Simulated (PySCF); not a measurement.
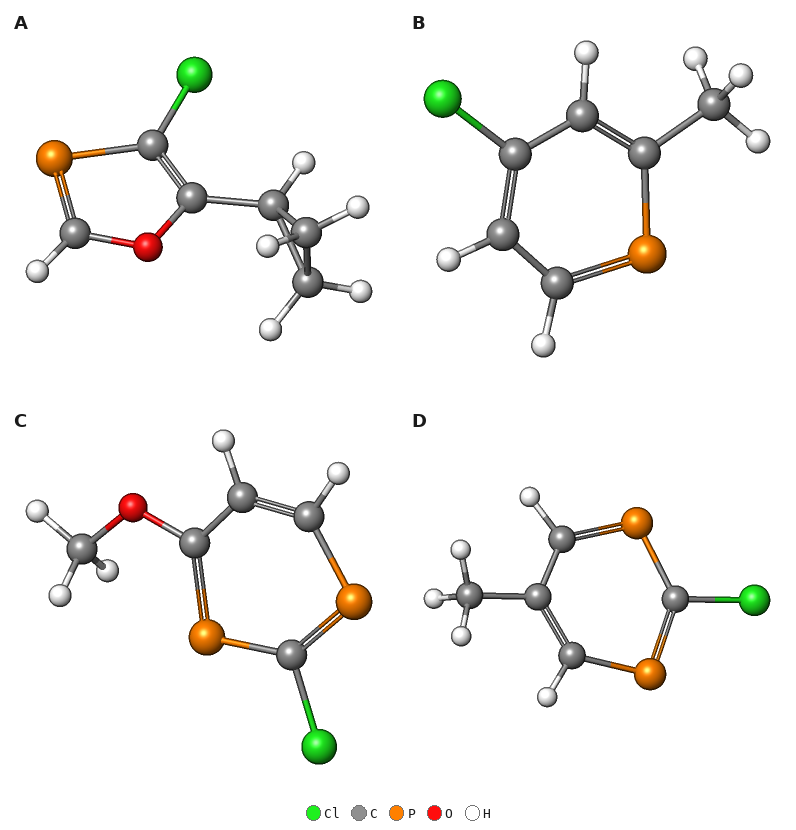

(Drawn from a calculation with PySCF.)

```xyz
14
charge 0, multiplicity 1
C    -2.3928   -0.9275   -0.2137
O    -1.6873    0.2621    0.0249
C    -0.3325    0.1962    0.0338
C     0.2841    1.4258    0.2695
C     1.6298    1.6872    0.3344
P     2.9712    0.5962    0.1497
C     2.1318   -0.8973   -0.1305
Cl    3.1883   -2.2648   -0.3658
P     0.4568   -1.3511   -0.2362
H    -2.1399   -1.3469   -1.1944
H    -3.4490   -0.6662   -0.1857
H    -2.1750   -1.6777    0.5552
H    -0.4053    2.2500    0.4114
H     1.9191    2.7135    0.5251
```

Question: Which picture belongs to the input above?

Answer: C. The file holds C5H5ClOP2, `COc1ccpc(Cl)p1`.

Time and hardware: 4 timed runs behind this (inputs of 13 to 15 atoms) needed 37 to 62 s of wall time each, on one thread of Arm Neoverse V1 or Arm Neoverse V2. The hosts were shared with other jobs, which can slow a run.
